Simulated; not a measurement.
**Ti16O7: geometry relaxation (part 1 of 3)**

System: Ti16O7 (P1, 23 atoms in the cell).
Method: DFT PBE+U, scalar-relativistic, plane waves, PAW, Ueff = 4 eV on Ti d, no spin polarisation.

The structure was built on a prototype by a generator; it need not be a known phase. It belongs to a series of runs on one base structure; here: 1 of 8 O atoms taken out at random. Figures and captions count atoms from 1; the log counts them from 0 in places.

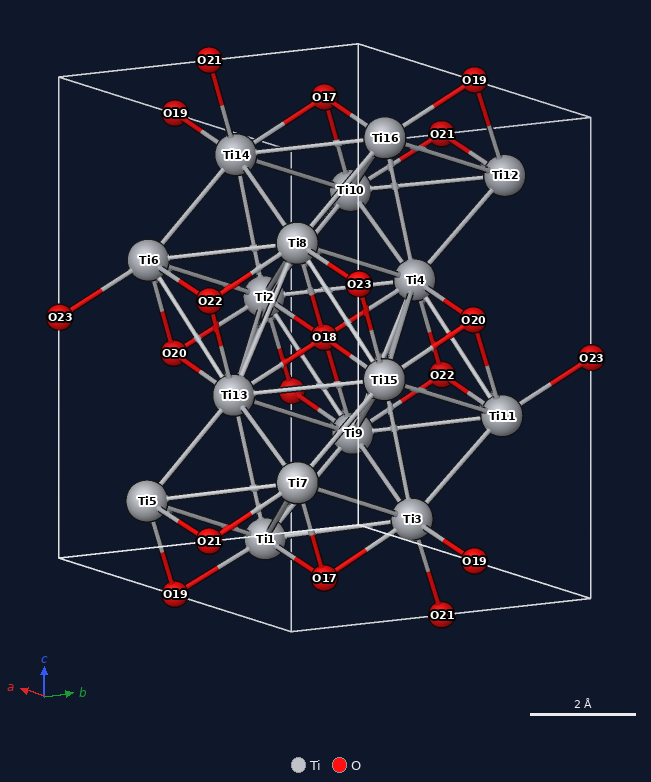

Figure 1. The starting structure (ball-and-stick view of the cell of the calculation, seen at an oblique angle; atoms are numbered from 1 in the order of the input). An atom can appear more than once, as a periodic image. Near neighbours in the periodic cell (some may lie outside the picture): Ti has 2 O at 2.14 to 2.21 Å and 12 Ti at 2.81 to 3.20 Å; Ti has 3 O at 2.11 to 2.21 Å and 12 Ti at 2.80 to 3.20 Å; O has 6 Ti at 2.11 to 2.21 Å.

The input
```yaml
crystal:
  lattice:
    - [5.9885211608, -1.0e-10, 0.0]
    - [-2.9942605804, 5.1862114564, 0.0]
    - [0.0, 0.0, 9.7742848997]
  atoms:
    - { symbol: Ti, position: [0.3274189198, 0.1672000391, 0.1315759124] }
    - { symbol: Ti, position: [0.329116525, 0.1648340897, 0.6346903207] }
    - { symbol: Ti, position: [0.341141505, 0.6682498263, 0.1356518416] }
    - { symbol: Ti, position: [0.3261468688, 0.6653161113, 0.6353952623] }
    - { symbol: Ti, position: [0.8336434734, 0.1655039499, 0.1325816386] }
    - { symbol: Ti, position: [0.8261729235, 0.1639414481, 0.6345512201] }
    - { symbol: Ti, position: [0.8324027648, 0.6667669574, 0.1361133579] }
    - { symbol: Ti, position: [0.8284270356, 0.6629749544, 0.6350593502] }
    - { symbol: Ti, position: [0.1674776325, 0.3350559432, 0.3637739678] }
    - { symbol: Ti, position: [0.1715472411, 0.3310738122, 0.8681075013] }
    - { symbol: Ti, position: [0.1729451621, 0.8378375214, 0.3646865739] }
    - { symbol: Ti, position: [0.1629955004, 0.8394124294, 0.8654920445] }
    - { symbol: Ti, position: [0.672176743, 0.3295298243, 0.3658501405] }
    - { symbol: Ti, position: [0.6721246071, 0.3366479392, 0.8655806571] }
    - { symbol: Ti, position: [0.6633346467, 0.8259574449, 0.3652825365] }
    - { symbol: Ti, position: [0.66491021, 0.8289354122, 0.8676878131] }
    - { symbol: O, position: [0.4982843025, 0.4976087559, 0.0010023693] }
    - { symbol: O, position: [0.5009341157, 0.49888789, 0.5008854824] }
    - { symbol: O, position: [0.5042759438, 0.0032209209, 0.0006433055] }
    - { symbol: O, position: [0.5048560875, 0.9997621166, 0.5018620507] }
    - { symbol: O, position: [0.9997413571, 0.5022212123, 0.0006253203] }
    - { symbol: O, position: [0.9927696607, 0.4977906076, 0.5011968432] }
    - { symbol: O, position: [0.002680742, 0.0046951015, 0.4997214951] }
  symmetry: { detect: false }
basis:
  ecutwfc: 420
kpoints:
  mp_grid: { grid: [3, 3, 2], shift: [0.0, 0.0, 0.5] }
hamiltonian:
  xc: pbe
  hubbard: { sites: [{ species: Ti, l: d, u_eff: 4.0 }] }
scf:
  occupations: { method: gaussian, width: 0.1 }
  lower_state_search: "off"
output:
  forces: true
  stress: true
  eigenvalues: true
relax:
  adjacent_minimum: "off"
  f_tol: 0.04
  max_steps: 50
  cell: { stress_tol: 0.3 }
```

Run on 4 threads of Arm Neoverse V2, 24 GiB of memory available, shared host.

Run as:
```bash
dft run input.yaml --threads 4 --pin off --max-ram 9216MiB --backend cpu --events-out ev --progress --plain --runs-dir out
```

Log
```
Ti: projections on atomic orbitals take those of the free atom [Ne] 3s2 3p6 3d2 4s2, of charge +0.00 (hamiltonian.pseudopotentials.projection_atoms); the dataset's partial waves leave at most 4.1e-7 of an orbital's norm unspanned inside its sphere
O: projections on atomic orbitals take those of the free atom [He] 2s2 2p4, of charge +0.00 (hamiltonian.pseudopotentials.projection_atoms); the dataset's partial waves leave at most 1.9e-8 of an orbital's norm unspanned inside its sphere
Engine: dft, aarch64-unknown-linux-gnu
Pseudopotentials: kind: paw
Pseudopotential: Ti, paw, valence charge 12, recommended cutoff 420 eV (normal), Ti.paw
Pseudopotential: O, paw, valence charge 6, recommended cutoff 420 eV (normal), O.paw
Functional definition: PBE
  parameter kappa = 0.804
  parameter beta = 0.06672455060314922
  exchange = pbe_x(kappa = kappa, mu = beta*pi^2/3)
  correlation = pbe_c(beta = beta)
Crystal: 23 atoms, lattice volume = 303.567 Å³
Basis set: ecut = 420 eV, 5907 PW (Γ), exchange–correlation on 90×90×144 points (8 copies of the dense FFT grid, shifted against one another)
Bands: 141, of which v1, the nominal top of the filled ones, is band 117 counted from 1 (116 counted from 0)
Symmetry: 1 space group operations
k-points: 9 of 18 (time reversal used)
Non-local potential: Ti, projectors of the file, l = 0: 3, l = 1: 2, l = 2: 3, l = 3: 1
Non-local potential: O, projectors of the file, l = 0: 2, l = 1: 2, l = 2: 1
PAW form: soft (Blöchl's): semilocal exchange-correlation on the pseudo side does not see the compensation charge
PAW one-centre angular grid: Ti, 590 points (default); XC on 64 Gauss nodes
PAW one-centre angular grid: O, 110 points (default); XC on 64 Gauss nodes
Initial density: superposition of atomic densities (chi_scale 0.1, normalization cell, long waves of neutral atoms under a Hubbard term (reshape's long-wave potential 0.82 eV rms, cloud 2.26 Å wide))
Initial wavefunctions: pseudopotential atomic-orbital guess
Functional: x = pbe(κ = 0.804, μ = 0.2195149727645171), c = pbe(β = 0.06672455060314922)
SCF iter   1: F=—  HF=-43945.443201 eV  |F-HF|=—  |Δ(HF+E_count)|=         —  Δρ=1.41e-1  dr2=1.40e2  ethr=3.10e-3  ⟨swp⟩=5.3  Hψ=5172  notcnv=0
preconditioner: auto → Kerker (q_TF=auto, 2.612 Å⁻¹)  [metal: Δε(μ)=0.037 eV  Ē_g=6.178 eV  σ=0.100 eV  W_gap=0.20  n_scr=98 (ndim 8)  ℏωp=21.9 eV  f_vac=0.000  D(μ)=12.37/eV (n_scr^D=98)]
SCF iter   2: F=—  HF=-43929.956454 eV  |F-HF|=—  |Δ(HF+E_count)|=    1.55e1  Δρ=5.78e-2  dr2=2.65e1  ethr=3.10e-3  ⟨swp⟩=3.9  Hψ=2615  notcnv=0  defer=113
SCF iter   3: F=—  HF=-43926.289505 eV  |F-HF|=—  |Δ(HF+E_count)|=    3.67e0  Δρ=3.30e-2  dr2=1.62e1  ethr=3.10e-3  ⟨swp⟩=3.0  Hψ=2115  notcnv=0  defer=117
SCF iter   4: F=—  HF=-43923.224087 eV  |F-HF|=—  |Δ(HF+E_count)|=    3.07e0  Δρ=2.67e-2  dr2=4.87e0  ethr=3.10e-3  ⟨swp⟩=3.1  Hψ=1747  notcnv=0  defer=117
SCF iter   5: F=—  HF=-43922.700230 eV  |F-HF|=—  |Δ(HF+E_count)|=   5.24e-1  Δρ=9.23e-3  dr2=4.36e-1  ethr=2.08e-3  ⟨swp⟩=3.0  Hψ=1961  notcnv=0  defer=120
SCF iter   6: F=—  HF=-43922.720421 eV  |F-HF|=—  |Δ(HF+E_count)|=   2.02e-2  Δρ=6.84e-3  dr2=1.94e-1  ethr=1.86e-4  ⟨swp⟩=2.7  Hψ=1660  notcnv=0  defer=120
SCF iter   7: F=—  HF=-43922.727207 eV  |F-HF|=—  |Δ(HF+E_count)|=   6.79e-3  Δρ=4.16e-3  dr2=7.25e-2  ethr=8.28e-5  ⟨swp⟩=2.1  Hψ=1638  notcnv=0  defer=120
SCF iter   8: F=—  HF=-43922.728651 eV  |F-HF|=—  |Δ(HF+E_count)|=   1.44e-3  Δρ=1.85e-3  dr2=1.18e-2  ethr=3.10e-5  ⟨swp⟩=2.0  Hψ=1331  notcnv=0  defer=120
SCF iter   9: F=—  HF=-43922.731623 eV  |F-HF|=—  |Δ(HF+E_count)|=   2.97e-3  Δρ=1.52e-3  dr2=1.14e-2  ethr=5.06e-6  ⟨swp⟩=2.1  Hψ=1628  notcnv=0  defer=120
SCF iter  10: F=—  HF=-43922.731571 eV  |F-HF|=—  |Δ(HF+E_count)|=   5.17e-5  Δρ=5.81e-4  dr2=1.60e-3  ethr=4.89e-6  ⟨swp⟩=2.4  Hψ=1639  notcnv=0  defer=117
SCF iter  11: F=—  HF=-43922.731714 eV  |F-HF|=—  |Δ(HF+E_count)|=   1.43e-4  Δρ=3.70e-4  dr2=5.27e-4  ethr=6.85e-7  ⟨swp⟩=2.0  Hψ=1588  notcnv=0  defer=117
SCF iter  12: F=—  HF=-43922.731804 eV  |F-HF|=—  |Δ(HF+E_count)|=   9.06e-5  Δρ=2.16e-4  dr2=1.99e-4  ethr=2.25e-7  ⟨swp⟩=2.0  Hψ=1744  notcnv=0  defer=117
SCF iter  13: F=—  HF=-43922.731821 eV  |F-HF|=—  |Δ(HF+E_count)|=   1.61e-5  Δρ=1.56e-4  dr2=1.34e-4  ethr=8.52e-8  ⟨swp⟩=2.0  Hψ=1570  notcnv=0  defer=117
SCF iter  14: F=—  HF=-43922.731824 eV  |F-HF|=—  |Δ(HF+E_count)|=   3.36e-6  Δρ=9.76e-5  dr2=3.38e-5  ethr=5.71e-8  ⟨swp⟩=2.0  Hψ=1532  notcnv=0  defer=117
SCF iter  15: F=—  HF=-43922.732109 eV  |F-HF|=—  |Δ(HF+E_count)|=   2.85e-4  Δρ=8.43e-5  dr2=2.47e-5  ethr=1.44e-8  ⟨swp⟩=2.4  Hψ=1985  notcnv=0  defer=117
SCF iter  16: F=—  HF=-43922.732111 eV  |F-HF|=—  |Δ(HF+E_count)|=   1.89e-6  Δρ=5.29e-5  dr2=1.29e-5  ethr=1.05e-8  ⟨swp⟩=2.0  Hψ=1657  notcnv=0  defer=117
SCF iter  17: F=—  HF=-43922.732113 eV  |F-HF|=—  |Δ(HF+E_count)|=   1.67e-6  Δρ=2.28e-5  dr2=1.74e-6  ethr=5.52e-9  ⟨swp⟩=2.0  Hψ=1443  notcnv=0  defer=117
SCF iter  18: F=—  HF=-43922.732113 eV  |F-HF|=—  |Δ(HF+E_count)|=   5.56e-7  Δρ=1.48e-5  dr2=9.40e-7  ethr=7.44e-10  ⟨swp⟩=2.6  Hψ=1645  notcnv=0  defer=117
SCF iter  19: F=—  HF=-43922.732113 eV  |F-HF|=—  |Δ(HF+E_count)|=   1.59e-7  Δρ=1.02e-5  dr2=3.87e-7  ethr=4.02e-10  ⟨swp⟩=2.0  Hψ=1490  notcnv=0  defer=117
SCF iter  20: F=—  HF=-43922.732114 eV  |F-HF|=—  |Δ(HF+E_count)|=   9.26e-8  Δρ=6.93e-6  dr2=2.33e-7  ethr=1.65e-10  ⟨swp⟩=2.0  Hψ=1584  notcnv=0  defer=117
SCF iter  21: F=-43922.732114 eV  HF=-43922.732114 eV  |F-HF|=4.05e-8  |Δ(HF+E_count)|=   4.17e-8  Δρ=4.05e-6  dr2=6.40e-8  ethr=4.27e-11  ⟨swp⟩=17.8  Hψ=6530  notcnv=0
SCF 1 converged in 21 iterations: F = -43922.732114 eV  dr2 = 6.40e-8
  greatest PAW one-centre occupation: 0.999 electrons in one spin orbital (limit 2), on the Ti atom at site 4 (counted from 0), in its partial waves of l = 0
relax step   1: F+E_penalty+E_count = -43922.73211358 eV  Δ(F+E_penalty+E_count) = +0.000e0 eV  max|allowed force component| = 5.437e-1 eV/Å  Δτ_max = 0.0000 Å  P = -0.312 GPa  Ω = 303.567 Å³  (21 SCF iters, dr2 threshold 1.00e-7 eV, accepted)
Crystal: 23 atoms, lattice volume = 305.205 Å³
Basis set: ecut = 420 eV, 5927 PW (Γ), exchange–correlation on 90×90×144 points (8 copies of the dense FFT grid, shifted against one another)
Initial density: handed on by an earlier stage of this run
Initial wavefunctions: those handed on with the density
iter 1 solved again at ethr=2.34e-4 eV; its pass at ethr=3.10e-3 eV (dr2=5.47e-1 eV) is discarded
SCF iter   1: F=—  HF=-43922.880165 eV  |F-HF|=—  |Δ(HF+E_count)|=         —  Δρ=8.78e-3  dr2=5.77e-1  ethr=2.34e-4  ⟨swp⟩=1.3  Hψ=5724  notcnv=0
preconditioner: auto → Kerker (q_TF=auto, 2.610 Å⁻¹)  [metal: Δε(μ)=0.050 eV  Ē_g=7.324 eV  σ=0.100 eV  W_gap=0.28  n_scr=98 (ndim 8)  ℏωp=21.9 eV  f_vac=0.000  D(μ)=10.75/eV (n_scr^D=96)]
SCF iter   2: F=—  HF=-43922.845255 eV  |F-HF|=—  |Δ(HF+E_count)|=   3.49e-2  Δρ=6.17e-3  dr2=1.78e-1  ethr=2.34e-4  ⟨swp⟩=4.4  Hψ=1723  notcnv=0
SCF iter   3: F=—  HF=-43922.831402 eV  |F-HF|=—  |Δ(HF+E_count)|=   1.39e-2  Δρ=3.52e-3  dr2=1.04e-1  ethr=7.60e-5  ⟨swp⟩=2.3  Hψ=1744  notcnv=0  defer=66
SCF iter   4: F=—  HF=-43922.818930 eV  |F-HF|=—  |Δ(HF+E_count)|=   1.25e-2  Δρ=1.44e-3  dr2=1.28e-2  ethr=4.45e-5  ⟨swp⟩=2.0  Hψ=1454  notcnv=0  defer=66
SCF iter   5: F=—  HF=-43922.818328 eV  |F-HF|=—  |Δ(HF+E_count)|=   6.02e-4  Δρ=9.46e-4  dr2=3.24e-3  ethr=5.47e-6  ⟨swp⟩=2.0  Hψ=1634  notcnv=0  defer=66
SCF iter   6: F=—  HF=-43922.819013 eV  |F-HF|=—  |Δ(HF+E_count)|=   6.84e-4  Δρ=6.07e-4  dr2=1.29e-3  ethr=1.38e-6  ⟨swp⟩=2.0  Hψ=1617  notcnv=0  defer=66
SCF iter   7: F=—  HF=-43922.819522 eV  |F-HF|=—  |Δ(HF+E_count)|=   5.09e-4  Δρ=2.92e-4  dr2=3.24e-4  ethr=5.50e-7  ⟨swp⟩=2.0  Hψ=1736  notcnv=0  defer=66
SCF iter   8: F=—  HF=-43922.819669 eV  |F-HF|=—  |Δ(HF+E_count)|=   1.48e-4  Δρ=2.80e-4  dr2=3.85e-4  ethr=1.38e-7  ⟨swp⟩=2.0  Hψ=1579  notcnv=0  defer=66
SCF iter   9: F=—  HF=-43922.819701 eV  |F-HF|=—  |Δ(HF+E_count)|=   3.19e-5  Δρ=1.49e-4  dr2=1.10e-4  ethr=1.38e-7  ⟨swp⟩=2.0  Hψ=1578  notcnv=0  defer=66
SCF iter  10: F=—  HF=-43922.819713 eV  |F-HF|=—  |Δ(HF+E_count)|=   1.18e-5  Δρ=1.07e-4  dr2=7.16e-5  ethr=4.69e-8  ⟨swp⟩=2.0  Hψ=1413  notcnv=0  defer=66
SCF iter  11: F=—  HF=-43922.819714 eV  |F-HF|=—  |Δ(HF+E_count)|=   7.66e-7  Δρ=4.99e-5  dr2=7.34e-6  ethr=3.06e-8  ⟨swp⟩=2.0  Hψ=1565  notcnv=0  defer=66
SCF iter  12: F=—  HF=-43922.819717 eV  |F-HF|=—  |Δ(HF+E_count)|=   3.55e-6  Δρ=3.12e-5  dr2=4.33e-6  ethr=3.14e-9  ⟨swp⟩=2.0  Hψ=1795  notcnv=0  defer=66
SCF iter  13: F=—  HF=-43922.819718 eV  |F-HF|=—  |Δ(HF+E_count)|=   7.40e-7  Δρ=2.79e-5  dr2=3.48e-6  ethr=1.85e-9  ⟨swp⟩=2.0  Hψ=1536  notcnv=0  defer=66
SCF iter  14: F=-43922.819717 eV  HF=-43922.819718 eV  |F-HF|=9.85e-7  |Δ(HF+E_count)|=   2.73e-7  Δρ=1.64e-5  dr2=1.32e-6  ethr=9.83e-10  ⟨swp⟩=11.1  Hψ=5837  notcnv=0
SCF 2 converged in 14 iterations: F = -43922.819717 eV  dr2 = 1.32e-6
relax step   2: F+E_penalty+E_count = -43922.81971744 eV  Δ(F+E_penalty+E_count) = -8.760e-2 eV  max|allowed force component| = 2.300e-1 eV/Å  Δτ_max = 0.0887 Å  P = -0.989 GPa  Ω = 305.205 Å³  energy of the carried Pulay correction = -3.075e-3 eV  (14 SCF iters, dr2 threshold 2.30e-6 eV, accepted)
Crystal: 23 atoms, lattice volume = 299.498 Å³
Basis set: ecut = 420 eV, 5809 PW (Γ), exchange–correlation on 90×90×144 points (8 copies of the dense FFT grid, shifted against one another)
iter 1 solved again at ethr=7.88e-4 eV; its pass at ethr=3.10e-3 eV (dr2=1.84e0 eV) is discarded
```

Time and hardware: the PBE+U cell relaxation behind this (23 atoms in its input) took 2.3 min on 4 threads of Arm Neoverse V2. The machine was shared with other jobs. The program was a development build.
